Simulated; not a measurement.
# CdF₂: infrared and Raman lines

A single layer of CdF₂ with a hexagonal cell, 2.0 Å from its lowest to its highest nuclei, with a = 3.553 Å in the plane. Zone-centre modes computed with PBE by linear response (a plane-wave cutoff of 420 eV and 12 × 12 × 1 k-points). Each line is drawn with a width of 6 cm⁻¹, chosen for the plot; the lines are those of transverse modes.

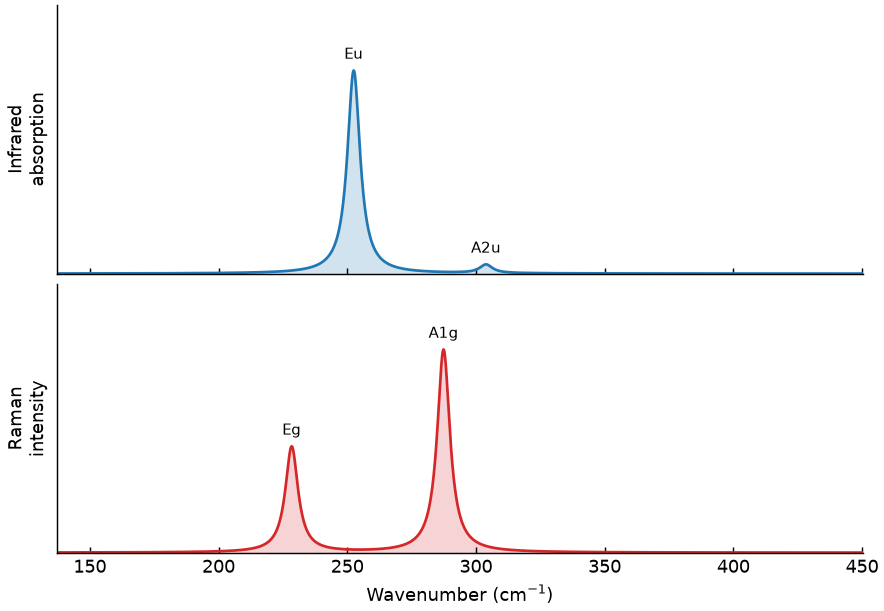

Of the 9 modes at the zone centre three are acoustic. The other 6 lie at four frequencies. In the infrared spectrum the Eu mode at 252.5 cm⁻¹ stands out. The strongest Raman line is the A1g one at 287.4 cm⁻¹. The crystal has a centre of inversion, so no mode shows in both spectra. Away from the zone centre this structure has imaginary frequencies with PBE, so it isn't stable at this level.

```
frequency (cm⁻¹)  modes  symmetry  infrared (strongest = 100)  Raman (strongest = 100)
           228.4      2        Eg                           0                       52
           252.5      2        Eu                         100                        0
           287.4      1       A1g                           0                      100
           303.9      1       A2u                         4.2                        0
```

Cost of the run (DFPT phonons and Raman tensors, PBE, CdF2, 3 atoms, k-mesh 12×12×1, cutoff 420 eV): 2.5 min of wall time on 8 threads of Arm Neoverse V1, shared host.
